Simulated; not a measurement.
**Ga2Cu: one candidate of a structure search**

Where does this trial cell of Ga2Cu go when cell and atoms are let free?

Program: an electronic-structure code. Level of theory: DFT PBE, scalar-relativistic, plane waves, PAW. These are calculated values, not measurements.

### Step 1. Starting point

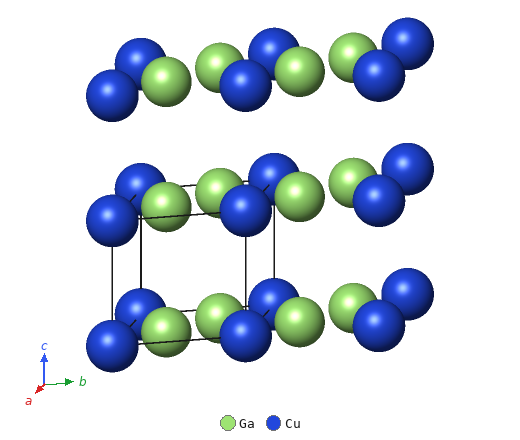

Start, viewed slightly off an axis; gallium green, copper blue. 1×2×2 cells are drawn. Atoms on the faces are drawn again on the opposite ones.

Coordinates:

```cif
data_structure
_symmetry_space_group_name_H-M 'P 1'
_symmetry_Int_Tables_number 1
_cell_length_a 3.9801
_cell_length_b 3.9801
_cell_length_c 3.6477
_cell_angle_alpha 90.000
_cell_angle_beta 90.000
_cell_angle_gamma 120.000
_cell_volume 50.04
loop_
_atom_site_label
_atom_site_type_symbol
_atom_site_fract_x
_atom_site_fract_y
_atom_site_fract_z
_atom_site_occupancy
Ga1 Ga 0.33333 0.66667 0.00000 1
Ga2 Ga 0.66667 0.33333 0.00000 1
Cu1 Cu 0.00000 0.00000 0.00000 1
```

A structure generator made this guess: random cell by space group and Wyckoff sites (P6/mmm, No. 191). The dimensions are guesses.

### Step 2. The guess as it stands, on a coarse mesh

input.yaml

```yaml
crystal:
  lattice:
    - [3.98007919, 0.0, 0.0]
    - [-1.99003959, 3.44684968, 0.0]
    - [0.0, 0.0, 3.6477064]
  atoms:
    - { symbol: Ga, position: [0.33333333, 0.66666667, 0.0] }
    - { symbol: Ga, position: [0.66666667, 0.33333333, 0.0] }
    - { symbol: Cu, position: [0.0, 0.0, 0.0] }
basis:
  ecutwfc: 420
kpoints:
  mp_grid: { grid: [6, 6, 6] }
hamiltonian:
  xc: pbe
scf:
  occupations: { method: gaussian, width: 0.1 }
  lower_state_search: "off"
output:
  forces: true
  stress: true
  eigenvalues: true
```

Started as:

```
dft run input.yaml --threads 1 --pin off --max-ram 2560MiB --backend cpu --events-out ev --progress --plain --runs-dir out
```

What it wrote, cut to the lines that bear on the results:

```text
[...]
SCF converged after 8 iterations
Free energy (F): -14189.469758 eV
[...]
E sigma→0 (E₀):  -14189.467472 eV
Entropy (-TS):   -0.004572 eV (-1.524 meV/atom)
Fermi energy:    11.321978 eV
[...]
--- Forces (eV/Å), atoms counted from 1 ---
  atom   1  Ga     0.00000000    -0.00000000     0.00000000
  atom   2  Ga    -0.00000000     0.00000000     0.00000000
  atom   3  Cu    -0.00000000     0.00000000     0.00000000
[...]
--- Stress (GPa, compression-positive) ---
       41.479227       0.000000       0.000000
        0.000000      41.479227       0.000000
        0.000000       0.000000      -1.547628
  P = ⅓ Tr σ = 27.1369 GPa (271.369 kbar)
--- Band table (eV; the first three rows and the last of 28) ---
  k-point 0: bands = ["-102.5157", "-60.0178", "-60.0178", "-59.6466", "-4.7376", "-4.3998", "-4.3998", "-4.3496", "-4.3496", "-4.2185", "-4.2185", "-3.9805", "-3.9805", "-3.9562", "-0.4789", "5.9120", "5.9120", "7.3934", "7.5096", "7.5096", "11.1857", "13.1207", "13.1207", "13.2360", [...]
[...]
```

It took 2.4 s on 1 thread of Arm Neoverse V1, shared host; peak memory 0.33 GiB.

Read-out: pressure 27.1 GPa, largest force 0.00 eV/Å, gap on this mesh none (metal). A cheap, loose relaxation comes first.

### Step 3. A loose first relaxation

input.yaml, as its differences from that of step 2:

```diff
@@ -22 +22,6 @@
   eigenvalues: true
+relax:
+  adjacent_minimum: "off"
+  f_tol: 0.04
+  max_steps: 70
+  cell: { stress_tol: 0.4 }
```

Started as:

```
dft run input.yaml --threads 1 --pin off --max-ram 2560MiB --backend cpu --events-out ev --progress --plain --runs-dir out
```

What it wrote:

```text
Warning: RAYON_NUM_THREADS=1 ignored (pool sized by the plan → 1); use --threads N
Engine: dft, aarch64-unknown-linux-gnu
Pseudopotentials: kind: paw
Pseudopotential: Ga, paw, valence charge 13, recommended cutoff 420 eV (normal), Ga.paw
Pseudopotential: Cu, paw, valence charge 19, recommended cutoff 420 eV (normal), Cu.paw
Functional definition: PBE
  parameter kappa = 0.804
  parameter beta = 0.06672455060314922
  exchange = pbe_x(kappa = kappa, mu = beta*pi^2/3)
  correlation = pbe_c(beta = beta)
Crystal: 3 atoms, lattice volume = 50.042 Å³
Basis set: ecut = 420 eV, 973 PW (Γ), exchange–correlation on 54×54×50 points (8 copies of the dense FFT grid, shifted against one another)
Bands: 27, of which v1, the nominal top of the filled ones, is band 23 counted from 1 (22 counted from 0)
Symmetry: 24 space group operations
Space group: P6/mmm (ITA 191), of the structure as read, at distance tolerance 3.7e-5 Å
k-points: 28 of 216
Non-local potential: Ga, projectors of the file, l = 0: 2, l = 1: 2, l = 2: 3, l = 3: 1
Non-local potential: Cu, projectors of the file, l = 0: 3, l = 1: 2, l = 2: 3, l = 3: 1
PAW form: soft (Blöchl's): semilocal exchange-correlation on the pseudo side does not see the compensation charge
PAW one-centre angular grid: Ga, 590 points (default); XC on 64 Gauss nodes
PAW one-centre angular grid: Cu, 590 points (default); XC on 64 Gauss nodes
Initial density: superposition of atomic densities (neutral atoms: chi_scale 0, normalization atom), corrected by the library's trained network
Initial wavefunctions: pseudopotential atomic-orbital guess
Functional: x = pbe(κ = 0.804, μ = 0.2195149727645171), c = pbe(β = 0.06672455060314922)
SCF iter   1: F=—  HF=-14189.480917 eV  |F-HF|=—  |Δ(HF+E_count)|=         —  Δρ=1.18e-2  dr2=5.61e-2  ethr=1.77e-3  ⟨swp⟩=5.2  Hψ=2910  notcnv=0
preconditioner: auto → Kerker (q_TF=auto, 2.680 Å⁻¹)  [metal: Δε(μ)=0.081 eV  Ē_g=14.903 eV  σ=0.100 eV  W_gap=0.43  n_scr=20 (ndim 8)  ℏωp=31.9 eV  f_vac=0.004  D(μ)=0.95/eV (n_scr^D=8)]
SCF iter   2: F=—  HF=-14189.476818 eV  |F-HF|=—  |Δ(HF+E_count)|=   4.10e-3  Δρ=8.91e-3  dr2=1.62e-2  ethr=1.25e-4  ⟨swp⟩=2.0  Hψ=1285  notcnv=0  defer=12
preconditioner: auto → Resta (q_TF=auto, 2.680 Å⁻¹)  ε∞=5.6  [insulator: Δε(μ)=0.097 eV  Ē_g=14.841 eV  σ=0.100 eV  W_gap=0.51  n_scr=20 (ndim 8)  ℏωp=31.9 eV  f_vac=0.001  D(μ)=1.03/eV (n_scr^D=8)  ε∞_Penn≈5.6]
SCF iter   3: F=—  HF=-14189.470567 eV  |F-HF|=—  |Δ(HF+E_count)|=   6.25e-3  Δρ=2.28e-3  dr2=3.28e-3  ethr=3.60e-5  ⟨swp⟩=2.0  Hψ=1465  notcnv=0  defer=12
SCF iter   4: F=—  HF=-14189.469689 eV  |F-HF|=—  |Δ(HF+E_count)|=   8.78e-4  Δρ=7.12e-4  dr2=1.66e-4  ethr=7.29e-6  ⟨swp⟩=2.0  Hψ=961  notcnv=0  defer=12
SCF iter   5: F=—  HF=-14189.469764 eV  |F-HF|=—  |Δ(HF+E_count)|=   7.45e-5  Δρ=3.83e-4  dr2=3.22e-5  ethr=3.69e-7  ⟨swp⟩=2.0  Hψ=1255  notcnv=0  defer=12
SCF iter   6: F=—  HF=-14189.469758 eV  |F-HF|=—  |Δ(HF+E_count)|=   6.33e-6  Δρ=7.10e-5  dr2=3.65e-6  ethr=7.15e-8  ⟨swp⟩=2.1  Hψ=1242  notcnv=0  defer=12
SCF iter   7: F=—  HF=-14189.469758 eV  |F-HF|=—  |Δ(HF+E_count)|=   3.85e-7  Δρ=2.09e-5  dr2=2.48e-7  ethr=8.11e-9  ⟨swp⟩=2.0  Hψ=971  notcnv=0  defer=12
SCF iter   8: F=-14189.469758 eV  HF=-14189.469758 eV  |F-HF|=3.61e-9  |Δ(HF+E_count)|=   5.76e-8  Δρ=4.90e-6  dr2=1.97e-8  ethr=2.22e-10  ⟨swp⟩=5.9  Hψ=3033  notcnv=0
SCF 1 converged in 8 iterations: F = -14189.469758 eV  dr2 = 1.97e-8
relax step   1: F+E_penalty+E_count = -14189.46975795 eV  Δ(F+E_penalty+E_count) = +0.000e0 eV  max|allowed force component| = 1.234e-17 eV/Å  Δτ_max = 0.0000 Å  P = +27.137 GPa  Ω = 50.042 Å³  (8 SCF iters, dr2 threshold 1.00e-7 eV, accepted)
Crystal: 3 atoms, lattice volume = 52.124 Å³
Basis set: ecut = 420 eV, 1007 PW (Γ), exchange–correlation on 54×54×50 points (8 copies of the dense FFT grid, shifted against one another)
Initial density: handed on by an earlier stage of this run
Initial wavefunctions: those handed on with the density
iter 1 solved again at ethr=1.89e-4 eV; its pass at ethr=3.10e-3 eV (dr2=8.52e-2 eV) is discarded
SCF iter   1: F=—  HF=-14190.240458 eV  |F-HF|=—  |Δ(HF+E_count)|=         —  Δρ=1.56e-2  dr2=8.43e-2  ethr=1.89e-4  ⟨swp⟩=1.8  Hψ=4603  notcnv=0
preconditioner: auto → Resta (q_TF=auto, 2.662 Å⁻¹)  ε∞=5.7  [insulator: Δε(μ)=0.200 eV  Ē_g=14.363 eV  σ=0.100 eV  W_gap=0.80  n_scr=20 (ndim 8)  ℏωp=31.3 eV  f_vac=0.000  D(μ)=0.83/eV (n_scr^D=0)  ε∞_Penn≈5.7]
SCF iter   2: F=—  HF=-14190.236854 eV  |F-HF|=—  |Δ(HF+E_count)|=   3.60e-3  Δρ=1.26e-2  dr2=4.87e-2  ethr=1.87e-4  ⟨swp⟩=2.0  Hψ=1495  notcnv=0
SCF iter   3: F=—  HF=-14190.224378 eV  |F-HF|=—  |Δ(HF+E_count)|=   1.25e-2  Δρ=3.48e-3  dr2=5.39e-3  ethr=1.08e-4  ⟨swp⟩=2.0  Hψ=1284  notcnv=0  defer=8
SCF iter   4: F=—  HF=-14190.222946 eV  |F-HF|=—  |Δ(HF+E_count)|=   1.43e-3  Δρ=1.04e-3  dr2=7.22e-4  ethr=1.20e-5  ⟨swp⟩=2.0  Hψ=968  notcnv=0  defer=8
SCF iter   5: F=—  HF=-14190.222871 eV  |F-HF|=—  |Δ(HF+E_count)|=   7.59e-5  Δρ=1.79e-4  dr2=2.43e-5  ethr=1.61e-6  ⟨swp⟩=2.1  Hψ=1088  notcnv=0  defer=8
SCF iter   6: F=—  HF=-14190.222874 eV  |F-HF|=—  |Δ(HF+E_count)|=   3.29e-6  Δρ=8.44e-5  dr2=4.35e-6  ethr=5.40e-8  ⟨swp⟩=2.0  Hψ=1367  notcnv=0  defer=8
SCF iter   7: F=—  HF=-14190.222876 eV  |F-HF|=—  |Δ(HF+E_count)|=   1.88e-6  Δρ=5.71e-5  dr2=1.26e-6  ethr=9.67e-9  ⟨swp⟩=2.0  Hψ=1253  notcnv=0  defer=8
SCF iter   8: F=-14190.222874 eV  HF=-14190.222874 eV  |F-HF|=9.92e-8  |Δ(HF+E_count)|=   1.61e-6  Δρ=1.63e-5  dr2=8.13e-8  ethr=6.67e-10  ⟨swp⟩=5.6  Hψ=4210  notcnv=0
SCF 2 converged in 8 iterations: F = -14190.222874 eV  dr2 = 8.13e-8
relax step   2: F+E_penalty+E_count = -14190.22287425 eV  Δ(F+E_penalty+E_count) = -7.531e-1 eV  max|allowed force component| = 6.322e-17 eV/Å  Δτ_max = 0.0000 Å  P = +12.548 GPa  Ω = 52.124 Å³  energy of the carried Pulay correction = -1.072e-3 eV  (8 SCF iters, dr2 threshold 3.00e-7 eV, accepted)
Crystal: 3 atoms, lattice volume = 52.839 Å³
Basis set: ecut = 420 eV, 1037 PW (Γ), exchange–correlation on 54×54×50 points (8 copies of the dense FFT grid, shifted against one another)
iter 1 solved again at ethr=1.24e-4 eV; its pass at ethr=3.10e-3 eV (dr2=5.57e-2 eV) is discarded
SCF iter   1: F=—  HF=-14190.563681 eV  |F-HF|=—  |Δ(HF+E_count)|=         —  Δρ=1.17e-2  dr2=5.51e-2  ethr=1.24e-4  ⟨swp⟩=2.0  Hψ=5136  notcnv=0
preconditioner: auto → Kerker (q_TF=auto, 2.656 Å⁻¹)  [metal: Δε(μ)=0.066 eV  Ē_g=14.011 eV  σ=0.100 eV  W_gap=0.36  n_scr=20 (ndim 8)  ℏωp=31.1 eV  f_vac=0.000  D(μ)=1.99/eV (n_scr^D=20)]
SCF iter   2: F=—  HF=-14190.558140 eV  |F-HF|=—  |Δ(HF+E_count)|=   5.54e-3  Δρ=7.02e-3  dr2=2.28e-2  ethr=1.23e-4  ⟨swp⟩=2.0  Hψ=1069  notcnv=0
SCF iter   3: F=—  HF=-14190.553006 eV  |F-HF|=—  |Δ(HF+E_count)|=   5.13e-3  Δρ=3.38e-3  dr2=8.21e-3  ethr=5.08e-5  ⟨swp⟩=2.0  Hψ=1220  notcnv=0  defer=3
SCF iter   4: F=—  HF=-14190.550952 eV  |F-HF|=—  |Δ(HF+E_count)|=   2.05e-3  Δρ=1.13e-3  dr2=1.25e-3  ethr=1.82e-5  ⟨swp⟩=2.3  Hψ=1067  notcnv=0  defer=3
SCF iter   5: F=—  HF=-14190.550843 eV  |F-HF|=—  |Δ(HF+E_count)|=   1.09e-4  Δρ=7.97e-4  dr2=3.09e-4  ethr=2.77e-6  ⟨swp⟩=2.2  Hψ=1334  notcnv=0  defer=4
SCF iter   6: F=—  HF=-14190.550668 eV  |F-HF|=—  |Δ(HF+E_count)|=   1.75e-4  Δρ=2.21e-4  dr2=3.75e-5  ethr=6.86e-7  ⟨swp⟩=2.3  Hψ=1376  notcnv=0  defer=4
SCF iter   7: F=—  HF=-14190.550659 eV  |F-HF|=—  |Δ(HF+E_count)|=   8.85e-6  Δρ=2.33e-4  dr2=1.69e-5  ethr=8.34e-8  ⟨swp⟩=2.0  Hψ=1327  notcnv=0  defer=4
SCF iter   8: F=—  HF=-14190.550657 eV  |F-HF|=—  |Δ(HF+E_count)|=   1.84e-6  Δρ=3.85e-5  dr2=6.62e-7  ethr=3.76e-8  ⟨swp⟩=2.0  Hψ=930  notcnv=0  defer=4
SCF iter   9: F=-14190.550657 eV  HF=-14190.550657 eV  |F-HF|=1.82e-8  |Δ(HF+E_count)|=   1.56e-7  Δρ=1.18e-5  dr2=5.78e-8  ethr=6.67e-10  ⟨swp⟩=8.1  Hψ=4076  notcnv=0
SCF 3 converged in 9 iterations: F = -14190.550657 eV  dr2 = 5.78e-8
relax step   3: F+E_penalty+E_count = -14190.55065718 eV  Δ(F+E_penalty+E_count) = -3.278e-1 eV  max|allowed force component| = 1.850e-17 eV/Å  Δτ_max = 0.0000 Å  P = +5.152 GPa  Ω = 52.839 Å³  energy of the carried Pulay correction = -1.493e-3 eV  (9 SCF iters, dr2 threshold 3.00e-7 eV, accepted)
[... 13 lines left out ...]
relax step   4: F+E_penalty+E_count = -14190.73618223 eV  Δ(F+E_penalty+E_count) = -1.855e-1 eV  max|allowed force component| = 1.850e-17 eV/Å  Δτ_max = 0.0000 Å  P = +2.531 GPa  Ω = 52.351 Å³  energy of the carried Pulay correction = -1.347e-3 eV  (8 SCF iters, dr2 threshold 3.00e-7 eV, accepted)
[... 11 lines left out ...]
relax step   5: F+E_penalty+E_count = -14190.83383429 eV  Δ(F+E_penalty+E_count) = -9.765e-2 eV  max|allowed force component| = 1.156e-17 eV/Å  Δτ_max = 0.0000 Å  P = +0.512 GPa  Ω = 51.455 Å³  energy of the carried Pulay correction = -1.001e-3 eV  (6 SCF iters, dr2 threshold 3.00e-7 eV, accepted)
[... 11 lines left out ...]
relax step   6: F+E_penalty+E_count = -14190.82679283 eV  Δ(F+E_penalty+E_count) = +7.041e-3 eV  max|allowed force component| = 2.930e-17 eV/Å  Δτ_max = 0.0000 Å  P = +0.387 GPa  Ω = 50.506 Å³  energy of the carried Pulay correction = -5.851e-4 eV  (6 SCF iters, dr2 threshold 3.00e-7 eV, rejected (line search))
[... 11 lines left out ...]
relax step   7: F+E_penalty+E_count = -14190.83765928 eV  Δ(F+E_penalty+E_count) = -3.825e-3 eV  max|allowed force component| = 1.099e-17 eV/Å  Δτ_max = 0.0000 Å  P = +0.049 GPa  Ω = 51.325 Å³  energy of the carried Pulay correction = -9.540e-4 eV  (7 SCF iters, accepted)
[... 11 lines left out ...]
relax step   8: F+E_penalty+E_count = -14190.85431447 eV  Δ(F+E_penalty+E_count) = -1.666e-2 eV  max|allowed force component| = 6.361e-18 eV/Å  Δτ_max = 0.0000 Å  P = +0.719 GPa  Ω = 51.325 Å³  stress off target by 1.02e0 GPa  SCF on the basis re-selected at this cell (its energy is not comparable with the rows above)  (6 SCF iters)
[... 13 lines left out ...]
relax step   9: F+E_penalty+E_count = -14190.85531259 eV  Δ(F+E_penalty+E_count) = -9.981e-4 eV  max|allowed force component| = 1.465e-17 eV/Å  Δτ_max = 0.0000 Å  P = +0.256 GPa  Ω = 51.589 Å³  energy of the carried Pulay correction = -1.005e-4 eV  (6 SCF iters, dr2 threshold 3.00e-7 eV, accepted)
Basis set: ecut = 420 eV, 987 PW (Γ), exchange–correlation on 64×64×40 points (8 copies of the dense FFT grid, shifted against one another)
iter 1 solved again at ethr=7.55e-9 eV; its pass at ethr=3.10e-3 eV (dr2=3.40e-6 eV) is discarded
SCF iter   1: F=—  HF=-14190.855040 eV  |F-HF|=—  |Δ(HF+E_count)|=         —  Δρ=3.23e-4  dr2=1.12e-6  ethr=7.55e-9  ⟨swp⟩=3.5  Hψ=5143  notcnv=0
preconditioner: auto → none  [insulator: Δε(μ)=0.214 eV  Ē_g=13.728 eV  σ=0.100 eV  W_gap=0.79  n_scr=8 (ndim 8)  ℏωp=31.4 eV  f_vac=0.000  D(μ)=0.29/eV (n_scr^D=0)  ε∞_Penn≈6.2]
SCF iter   2: F=—  HF=-14190.855299 eV  |F-HF|=—  |Δ(HF+E_count)|=   2.59e-4  Δρ=1.62e-4  dr2=2.81e-7  ethr=2.48e-9  ⟨swp⟩=1.1  Hψ=760  notcnv=0
SCF iter   3: F=—  HF=-14190.855386 eV  |F-HF|=—  |Δ(HF+E_count)|=   8.74e-5  Δρ=7.23e-6  dr2=1.06e-8  ethr=6.25e-10  ⟨swp⟩=1.2  Hψ=841  notcnv=0
iter 4 did not close the SCF: its close was put off for the readings that it lacked (scf_convergence_deferred on its scf_iter line)
SCF iter   4: F=-14190.855386 eV  HF=-14190.855386 eV  |F-HF|=3.49e-10  |Δ(HF+E_count)|=   5.24e-8  Δρ=7.30e-7  dr2=1.23e-10  ethr=2.35e-11  ⟨swp⟩=2.0  Hψ=1272  notcnv=0
iter 5 did not close the SCF: its close was put off for the readings that it lacked (scf_convergence_deferred on its scf_iter line)
SCF iter   5: F=-14190.855386 eV  HF=-14190.855386 eV  |F-HF|=5.46e-12  |Δ(HF+E_count)|=  4.91e-10  Δρ=1.17e-7  dr2=6.34e-12  ethr=1.00e-12  ⟨swp⟩=2.0  Hψ=1059  notcnv=0
SCF iter   6: F=-14190.855386 eV  HF=-14190.855386 eV  |F-HF|=7.28e-12  |Δ(HF+E_count)|=  3.64e-12  Δρ=5.65e-8  dr2=1.03e-12  ethr=1.00e-12  ⟨swp⟩=2.1  Hψ=2172  notcnv=0
SCF 10 converged in 6 iterations: F = -14190.855386 eV  dr2 = 1.03e-12
relax step  10: F+E_penalty+E_count = -14190.85538634 eV  Δ(F+E_penalty+E_count) = -7.375e-5 eV  max|allowed force component| = 1.388e-17 eV/Å  Δτ_max = 0.0000 Å  P = +0.252 GPa  Ω = 51.589 Å³  stress off target by 3.12e-1 GPa  SCF on the basis re-selected at this cell (its energy is not comparable with the rows above)  (6 SCF iters)
basis re-selected at this cell: Δ(F+E_penalty+E_count) = -7.375e-5 eV, ΔP = -0.004 GPa vs the last step (what re-selecting the basis moved, of the pressure what is left beyond the Pulay correction that the steps carried, after the strain that the cell walked since its last selection, with what the two solves' SCF thresholds leave and, on support functions, any second-order correction that the steps lacked; it is no measure of the basis error at this ecutwfc). The dense FFT grid was sized anew with the basis: this SCF ran on 32×32×20 points, the steps before it on 30×30×20, so part of this shift can come from that change (see relax.cell in the input reference). This SCF's stress stands 3.12e-1 GPa from its target on what of the cell is left free (relax.cell.stress_tol is 4.00e-1 GPa) and its largest allowed force component is 1.39e-17 eV/Å (relax.f_tol is 4.00e-2 eV/Å): within both
SCF converged after 6 iterations
Free energy (F): -14190.855386 eV
Harris-Foulkes:  -14190.855386 eV  (|F-HF|=7.28e-12)
Internal energy: -14190.853950 eV  (E = F + TS)
E sigma→0 (E₀):  -14190.854668 eV
Entropy (-TS):   -0.001437 eV (-0.479 meV/atom)
Fermi energy:    10.801895 eV
--- Per-component energies (eV) ---
  E_band       = -522.334452
  E_kinetic    = 530.091356
  E_local      = -8586.389993  (includes V_loc(G=0)·N_el)
  E_nonlocal   = 1238.220261
  E_hartree    = 3899.017441
  E_xc         = -227.414870
  E_vxc        = -230.837902  (∫ρ·V_xc dr)
  E_paw        = -5638.569295  (= ΣΔE_a)
  E_vpaw       = -1271.453021  (= ΣTr[D̂ρ^β])
  E_aug_tail   = 0.000057  (compensation charges beyond the density's cutoff)
  E_ewald      = -5405.808908
  E_smearing   = -0.001437  (= −TS)
  E_closure    = 0.000000  (closes the sum)
  Σ components = -14190.855386   (vs F -14190.855386, Δ=0.00e0)
--- Forces (eV/Å), atoms counted from 1 ---
  atom   1  Ga     0.00000000     0.00000000     0.00000000
  atom   2  Ga    -0.00000000    -0.00000000     0.00000000
  atom   3  Cu     0.00000000     0.00000000     0.00000000
  max |Σ_I F_I| component: 5.26e-30 eV/Å
--- Stress (GPa, compression-positive) ---
        0.311501      -0.000000       0.000000
       -0.000000       0.311501       0.000000
        0.000000       0.000000       0.132894
  P = ⅓ Tr σ = 0.2520 GPa (2.520 kbar)
--- Band table (eV; the first three rows and the last of 28) ---
  k-point 0: bands = ["-101.9781", "-59.4284", "-59.4284", "-59.2110", "-4.4396", "-4.2109", "-4.2109", "-4.1827", "-4.1573", "-4.1573", "-4.1017", "-4.1017", "-4.0125", "-4.0125", "0.0233", "6.7796", "6.7796", "7.4996", "8.1980", "8.1980", "9.1928", "11.2641", "11.2641", "11.4973", "11.4973", "12.9944", "16.5644"]
  k-point 1: bands = ["-101.9780", "-59.4282", "-59.4282", "-59.2132", "-4.3981", "-4.2118", "-4.2118", "-4.1828", "-4.1828", "-4.1199", "-4.0981", "-4.0981", "-4.0299", "-4.0299", "0.4774", "6.8967", "6.8967", "7.6630", "8.0539", "8.0539", "9.6245", "11.5715", "11.5715", "12.0066", "12.0066", "13.0446", "13.3678"]
  k-point 2: bands = ["-101.9778", "-59.4279", "-59.4279", "-59.2176", "-4.3189", "-4.2487", "-4.2487", "-4.1976", "-4.1976", "-4.0909", "-4.0909", "-4.0645", "-4.0645", "-3.9935", "1.7634", "7.1180", "7.1180", "7.6628", "7.8209", "7.8209", "9.4451", "10.9560", "12.4566", "12.4566", "13.2178", "13.2178", "14.5020"]
  k-point 27: bands = ["-101.9776", "-59.4277", "-59.4277", "-59.2198", "-4.3985", "-4.3183", "-4.2620", "-4.2620", "-4.1899", "-4.1899", "-4.0520", "-3.9616", "-3.9616", "-3.8537", "5.6767", "5.6767", "6.9253", "7.2627", "7.2627", "7.9344", "7.9344", "9.5419", "10.0187", "10.0187", "11.5267", "17.4241", "17.4241"]
--- Relaxed structure (8 steps of the walk, 7 accepted, 2 SCFs on fresh bases) ---
  F+E_penalty+E_count = -14190.85538634 eV   max|allowed force component| = 1.388e-17 eV/Å   (the final SCF, on the basis selected at the relaxed cell)
  cell:  # Å, volume = 51.5891 Å³
    - [4.489194931625711, -3.2560129713156883e-9, 0.0]
    - [-2.2445974629930654, 3.8877568549562174, 0.0]
    - [0.0, 0.0, 2.955904450350803]
  atoms:
    - { symbol: Ga, position: [0.33333333333333337, 0.6666666666666666, 0.0] }
    - { symbol: Ga, position: [0.6666666666666665, 0.3333333333333333, 0.0] }
    - { symbol: Cu, position: [4.95120630145651e-34, 1.4880619727987258e-34, 0.0] }
```

Wall time 28 s (1 thread of Arm Neoverse V1, shared host); peak memory 0.35 GiB.

The steps of the relaxation:

```
step  energy from step 1 (eV/cell)  largest force component (eV/Å)  pressure (GPa)  volume (Å³)
   1                        0.0000                          0.0000           27.14        50.04
   2                       -0.7531                          0.0000           12.55        52.12
   3                       -1.0809                          0.0000            5.15        52.84
   4                       -1.2664                          0.0000            2.53        52.35
   5                       -1.3641                          0.0000            0.51        51.46
   6                       -1.3570                          0.0000            0.39        50.51
   7                       -1.3679                          0.0000            0.05        51.33
   8                       -1.3846                          0.0000            0.72        51.33
   9                       -1.3856                          0.0000            0.26        51.59
  10                       -1.3856                          0.0000            0.25        51.59
```

Step 1 is the start. Steps 8, 10 each repeat the geometry before them on a plane-wave basis chosen anew, so the energy can jump there without any move. Step 6 was tried and not accepted.

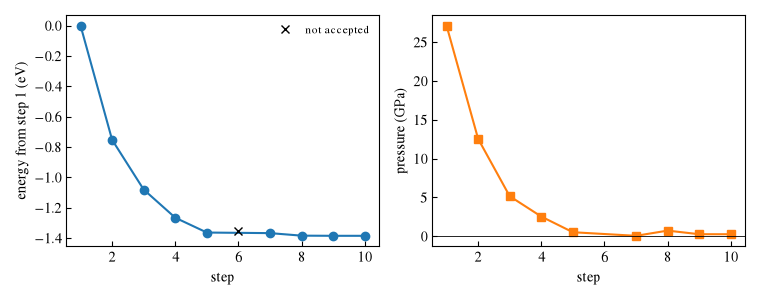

Energy and pressure along the relaxation.

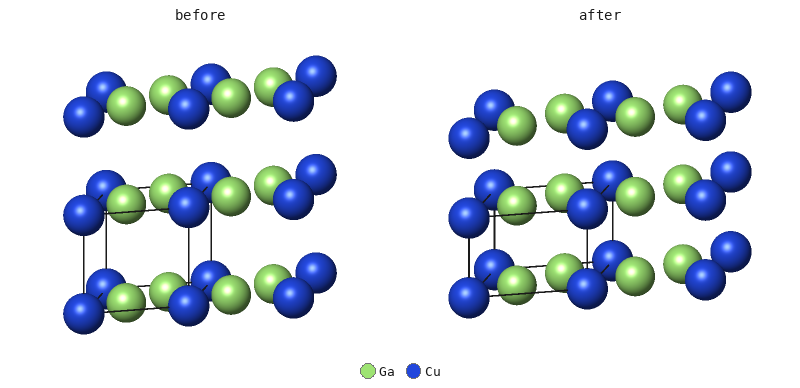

Before and after, at one scale.

|  | before | after | change |
| --- | --- | --- | --- |
| a (Å) | 3.980 | 4.489 | +12.8 % |
| b (Å) | 3.980 | 4.489 | +12.8 % |
| c (Å) | 3.648 | 2.956 | -19.0 % |
| volume (Å³/atom) | 16.68 | 17.20 | +3.1 % |
| shortest distance (Å) | 2.298 | 2.592 | +12.8 % |
| space group (0.01 Å) | P6/mmm | P6/mmm | same |

The run keeps the 24 symmetry operations of the start, so it could not have lowered the symmetry.

(Part 1 of 2 ends here.)
